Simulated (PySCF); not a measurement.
C₅H₁₂S₂: NMR shielding calculation

C₅H₁₂S₂, computed with GIAO PBE0/pcSseg-1 NMR shielding, non-relativistic, gas phase (PySCF 2.14.0).

The geometry comes from this level: GFN2-xTB. Figures and captions count atoms from 1; the log counts them from 0 in places.

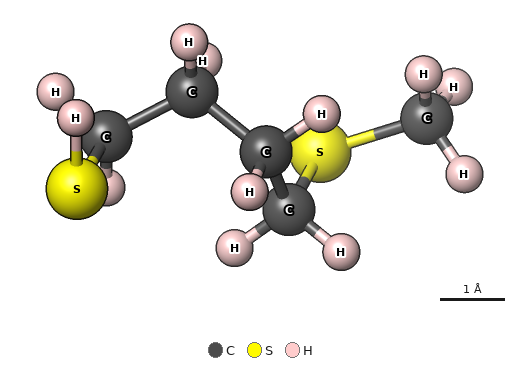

The structure as given in the input (ball-and-stick view, seen at a tilt).

### The input
```
{"job": {"xc": "PBE0", "basis": "pcSseg-1", "kind": "nmr", "pop": false}, "charge": 0, "multiplicity": 1}
C     -3.107769     0.037863     0.454958
S     -1.855523    -1.231817     0.120412
C     -0.715007    -0.284781    -0.944222
C      0.149632     0.706777    -0.179055
C      1.035013     0.043552     0.874856
C      2.191375    -0.747863     0.284011
S      3.332923     0.286392    -0.701828
H     -2.672912     0.849263     1.031186
H     -3.509180     0.404674    -0.485775
H     -3.890975    -0.443392     1.030942
H     -1.319601     0.224188    -1.695381
H     -0.105516    -1.038178    -1.440342
H     -0.491328     1.443606     0.309836
H      0.777766     1.239116    -0.898183
H      0.426700    -0.640339     1.472712
H      1.434109     0.812635     1.541393
H      2.775768    -1.228593     1.068416
H      1.841013    -1.511853    -0.407726
H      3.693709     1.087998     0.298616
```

The first line tells a small driver script what to run in PySCF; the rest is the geometry in Å.

Run on 1 CPU thread, shared host.

Run as:
```bash
OMP_NUM_THREADS=1 python <driver script> task.json out
```

### Log
```
coarse grid: 16120 points
cycle   1  E = -993.4689631754  dE =  5.106e-01  |g| = 3.386e-01  |ddm| = 3.780e+00
cycle   2  E = -993.4747038216  dE = -5.741e-03  |g| = 3.321e-01  |ddm| = 7.360e-01
cycle   3  E = -993.5031423094  dE = -2.844e-02  |g| = 5.082e-02  |ddm| = 3.457e-01
cycle   4  E = -993.5037217303  dE = -5.794e-04  |g| = 2.111e-02  |ddm| = 8.795e-02
cycle   5  E = -993.5038288876  dE = -1.072e-04  |g| = 4.812e-03  |ddm| = 2.964e-02
cycle   6  E = -993.5038336408  dE = -4.753e-06  |g| = 1.789e-03  |ddm| = 5.454e-03
final grid: 144000 points
cycle   7  E = -993.5521183715  dE = -3.902e-05  |g| = 1.068e-02  |ddm| = 3.042e-02
cycle   8  E = -993.5520997853  dE =  1.859e-05  |g| = 1.363e-02  |ddm| = 2.043e-02
cycle   9  E = -993.5521466402  dE = -4.685e-05  |g| = 6.147e-04  |ddm| = 1.251e-02
cycle  10  E = -993.5521467349  dE = -9.478e-08  |g| = 2.013e-04  |ddm| = 9.961e-04
cycle  11  E = -993.5521467443  dE = -9.363e-09  |g| = 7.317e-05  |ddm| = 2.456e-04
cycle  12  E = -993.5521467457  dE = -1.370e-09  |g| = 1.378e-05  |ddm| = 8.619e-05
cycle  13  E = -993.5521467457  dE = -4.820e-11  |g| = 3.323e-06  |ddm| = 1.897e-05
```

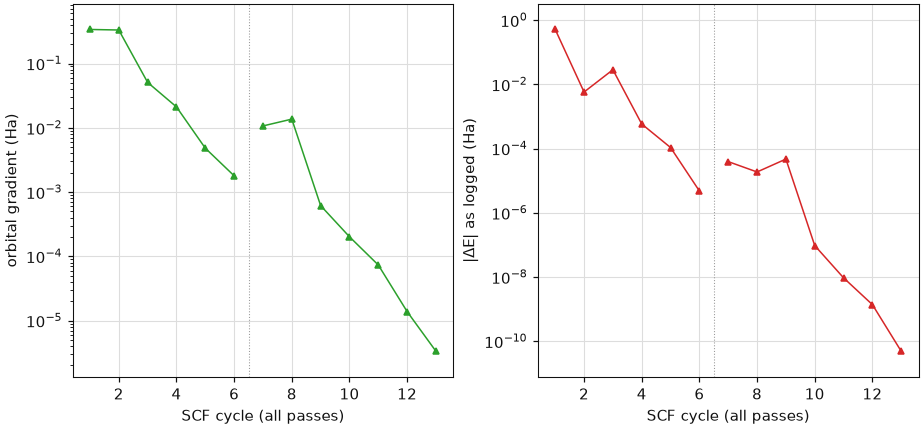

Convergence of the self-consistent field: orbital gradient and size of the energy change against the SCF cycle. The dotted line marks the change from a coarse to the final integration grid. The first 6 cycles use a coarse grid, the final grid takes over at cycle 7, and the field converges after 13 cycles in all.

```
converged SCF energy = -993.5521467457

GIAO shielding tensors (ppm)
atom      isotropic    diamagn.    paramagn.     s11        s22        s33       span
  0 C      167.912     251.146     -83.233    146.938    167.808    188.990     42.052
  1 S      577.145    1057.231    -480.086    444.784    513.706    772.945    328.161
  2 C      149.593     249.959    -100.366    129.917    146.338    172.524     42.607
  3 C      164.574     249.073     -84.499    153.429    163.249    177.045     23.616
  4 C      155.015     248.179     -93.163    143.121    152.535    169.391     26.270
  5 C      158.278     247.909     -89.631    134.935    163.711    176.188     41.253
  6 S      604.093    1054.490    -450.397    440.602    519.740    851.937    411.335
  7 H       29.356      31.414      -2.058     23.089     29.098     35.882     12.792
  8 H       29.931      29.587       0.344     24.895     27.213     37.686     12.791
  9 H       29.882      28.631       1.252     24.700     26.499     38.448     13.749
 10 H       29.357      31.744      -2.388     23.020     29.163     35.887     12.867
 11 H       29.327      31.673      -2.346     22.901     29.881     35.200     12.299
 12 H       30.360      33.066      -2.706     24.506     30.356     36.218     11.712
 13 H       29.005      31.094      -2.089     23.056     28.593     35.367     12.311
 14 H       28.817      31.352      -2.535     22.856     28.550     35.045     12.189
 15 H       30.797      32.366      -1.569     25.467     29.913     37.012     11.546
 16 H       28.760      28.984      -0.224     21.251     28.749     36.280     15.029
 17 H       29.752      30.452      -0.700     23.719     30.377     35.159     11.440
 18 H       30.768      29.796       0.972     23.517     28.277     40.511     16.994
```

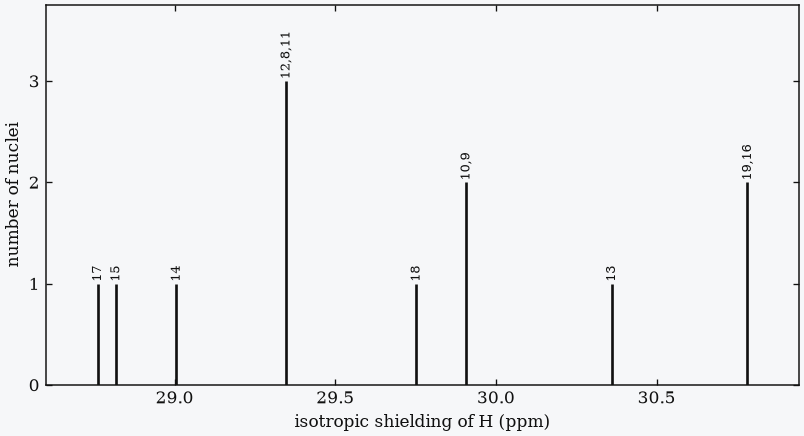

Isotropic shieldings of the hydrogen nuclei in this fixed geometry, labelled by atom number; shielding grows to the right, so chemical shift grows to the left. The least shielded is H17 (28.8 ppm), the most shielded H16 (30.8 ppm).

### Results in brief

- outcome: converged
- total energy: −993.552147 hartree
- HOMO: −6.34 eV
- LUMO: 0.65 eV
- dipole moment: 2.02 D
- isotropic shielding, C: 149.6 to 167.9 ppm
- isotropic shielding, S: 577.1 to 604.1 ppm
- isotropic shielding, H: 28.8 to 30.8 ppm
- wall time: 26 s
- peak memory: 0.96 GiB

Hardware: one thread of AMD EPYC 7B13. The machine was shared with other jobs.
